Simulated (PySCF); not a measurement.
**C$_{4}$H$_{12}$N$_{2}$Si: excited-state calculation**

The run: excited-state calculation of C$_{4}$H$_{12}$N$_{2}$Si, SMILES N[SiH2]NC1CCC1. Method and program: TDDFT PBE0/def2-SVPD, vertical, gas phase, core orbitals frozen in the response (PySCF 2.14.0).

The geometry comes from this level: GFN2-xTB.

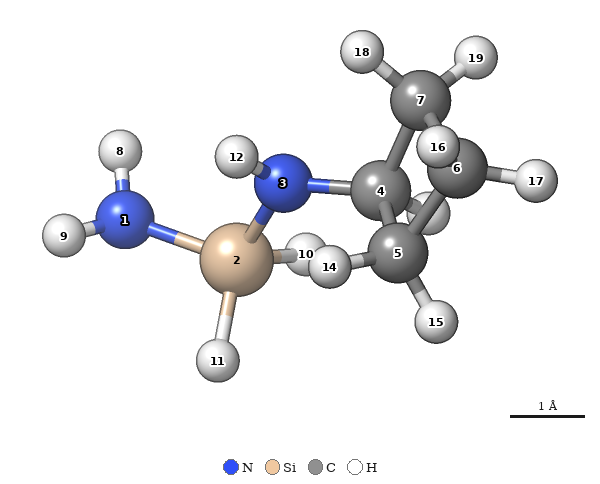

**Figure 1.** The input geometry (ball-and-stick view, seen at a tilt; atoms are numbered from 1 in the order of the input). Bond lengths as drawn: C–C 1.54 to 1.55 Å, C–H 1.09 Å, C–N 1.43 Å, H–N 1.01 Å, H–Si 1.46 to 1.47 Å and N–Si 1.72 to 1.73 Å.

## The input
```
{"job": {"kind": "uv", "xc": "PBE0", "basis": "def2-SVPD", "nstates": 6, "ntriplets": 2}, "charge": 0, "multiplicity": 1}
N      3.526838     0.404958     0.685146
Si     2.214458     0.109239    -0.389491
N      0.711282    -0.016205     0.450734
C     -0.508190    -0.446416    -0.159273
C     -1.461776     0.623601    -0.744089
C     -2.633083    -0.051606    -0.015417
C     -1.636429    -0.897926     0.790617
H      3.684018    -0.240134     1.441615
H      3.707476     1.344524     0.995206
H      2.428437    -1.203194    -0.995825
H      2.290665     1.207485    -1.361971
H      0.533930     0.637081     1.201876
H     -0.257418    -1.209526    -0.897512
H     -1.238102     1.617927    -0.360779
H     -1.526018     0.668542    -1.828828
H     -3.277756     0.606206     0.563983
H     -3.250318    -0.651603    -0.680398
H     -1.487417    -0.526563     1.803365
H     -1.830401    -1.967139     0.833465
```

The first line tells a small driver script what to run in PySCF; the rest is the geometry in Å.

Hardware: 1 CPU thread, shared host.

Command:
```bash
OMP_NUM_THREADS=1 python <driver script> task.json out
```

## What the program printed
```
coarse grid: 15536 points
cycle   1  E = -557.8156249212  dE =  7.103e-01  |g| = 5.556e-01  |ddm| = 6.370e+00
cycle   2  E = -557.7708956826  dE =  4.473e-02  |g| = 7.163e-01  |ddm| = 2.462e+00
cycle   3  E = -557.8897449451  dE = -1.188e-01  |g| = 5.240e-02  |ddm| = 1.345e+00
cycle   4  E = -557.8902759526  dE = -5.310e-04  |g| = 2.517e-02  |ddm| = 1.415e-01
cycle   5  E = -557.8904241943  dE = -1.482e-04  |g| = 6.351e-03  |ddm| = 5.032e-02
cycle   6  E = -557.8904329227  dE = -8.728e-06  |g| = 1.878e-03  |ddm| = 1.866e-02
final grid: 143208 points
cycle   7  E = -557.9571451008  dE = -3.606e-05  |g| = 9.735e-03  |ddm| = 1.404e-01
cycle   8  E = -557.9571288869  dE =  1.621e-05  |g| = 1.287e-02  |ddm| = 3.687e-02
cycle   9  E = -557.9571684418  dE = -3.955e-05  |g| = 5.406e-04  |ddm| = 2.086e-02
cycle  10  E = -557.9571684952  dE = -5.340e-08  |g| = 2.787e-04  |ddm| = 1.507e-03
cycle  11  E = -557.9571685128  dE = -1.754e-08  |g| = 5.382e-05  |ddm| = 6.249e-04
cycle  12  E = -557.9571685134  dE = -5.837e-10  |g| = 2.290e-05  |ddm| = 1.688e-04
```

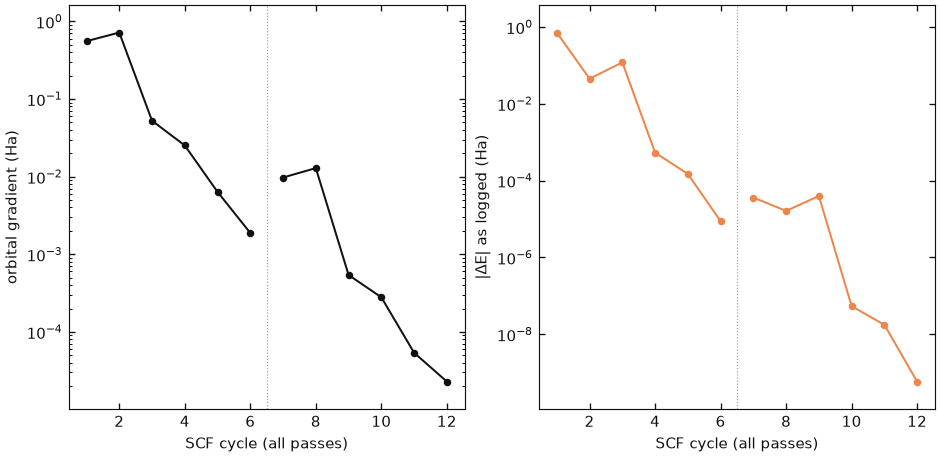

**Figure 2.** Convergence of the self-consistent field: orbital gradient and size of the energy change against the SCF cycle. The dotted line marks the change from a coarse to the final integration grid. The first 6 cycles use a coarse grid, the final grid takes over at cycle 7, and the field converges after 12 cycles in all.

```
converged SCF energy = -557.9571685134

Static polarisability (au): isotropic 88.223, principal 76.639 82.596 105.435

Singlet excitations
state   eV       nm        f      main configurations
  1   5.8443    212.1   0.00885   H->L 0.96
  2   6.0929    203.5   0.01494   H->L+1 0.89
  3   6.5781    188.5   0.03957   H-1->L 0.84
  4   6.6322    186.9   0.00847   H->L+2 0.65, H->L+3 0.20, H-1->L 0.09
  5   6.7489    183.7   0.00229   H->L+3 0.69, H->L+2 0.19, H->L+1 0.08
  6   6.9877    177.4   0.05484   H->L+4 0.92

Triplet excitations (Tamm-Dancoff, eV): 5.6895 5.8868
```

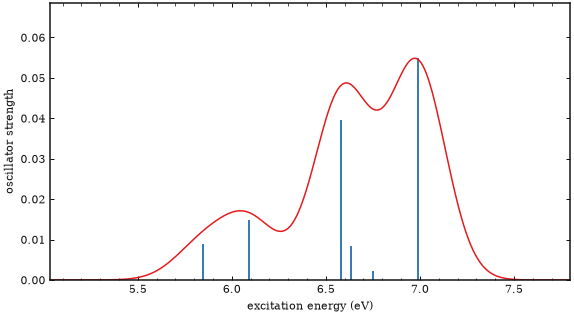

**Figure 3.** Computed excitations as sticks (degenerate states added up, dark ones marked on the axis), with a Gaussian envelope of 0.35 eV full width at half maximum, scaled to the tallest. Of the 6 states the lowest lies at 5.84 eV (f = 0.009); the strongest line is at 6.99 eV, or 177 nm (f = 0.055).

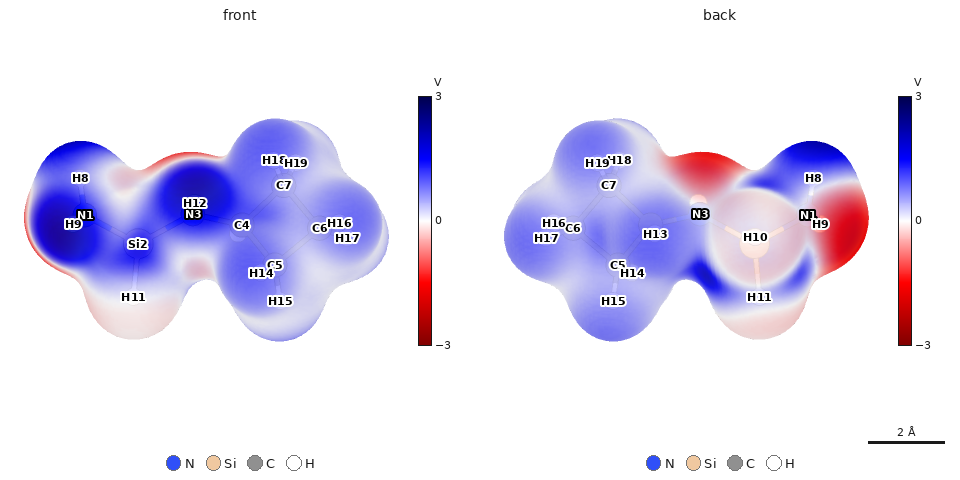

**Figure 4.** The molecular electrostatic potential painted on the density surface at 0.004 e/bohr³, seen face on and from behind; the colour scale runs from red (negative) to blue (positive).

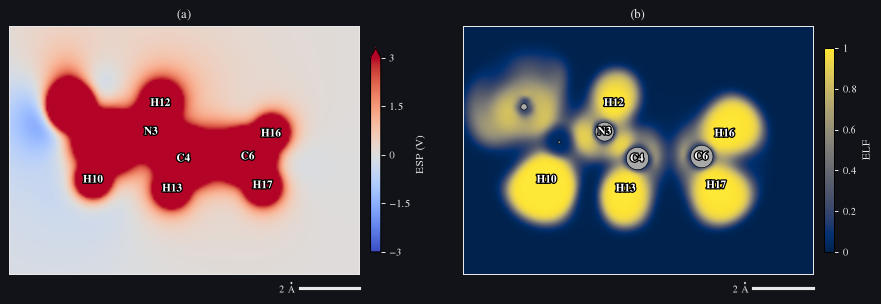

**Figure 5.** (a) molecular electrostatic potential; (b) ELF on the plane of atoms C4, N3 and H12. Grey discs, where drawn, cover atomic cores. The section cuts through N, C and H sites. C–N (1.43 Å): the ELF peaks at about 0.95 between the atoms, which marks localised, shared-pair bonding. C–H (1.09 Å): the ELF climbs to about 1 towards the hydrogen; a covalent bond by its length.

## Results in brief

| quantity | value |
| --- | --- |
| outcome | converged |
| total energy | −557.957169 hartree |
| HOMO | −6.50 eV |
| LUMO | 0.51 eV |
| dipole moment | 1.65 D |
| mean polarisability | 88.22 a.u. |
| lowest singlet excitation | 5.84 eV |
| wall time | 46 s |
| peak memory | 0.96 GiB |

Hardware used: one thread of Arm Neoverse V1. The machine was shared with other jobs.
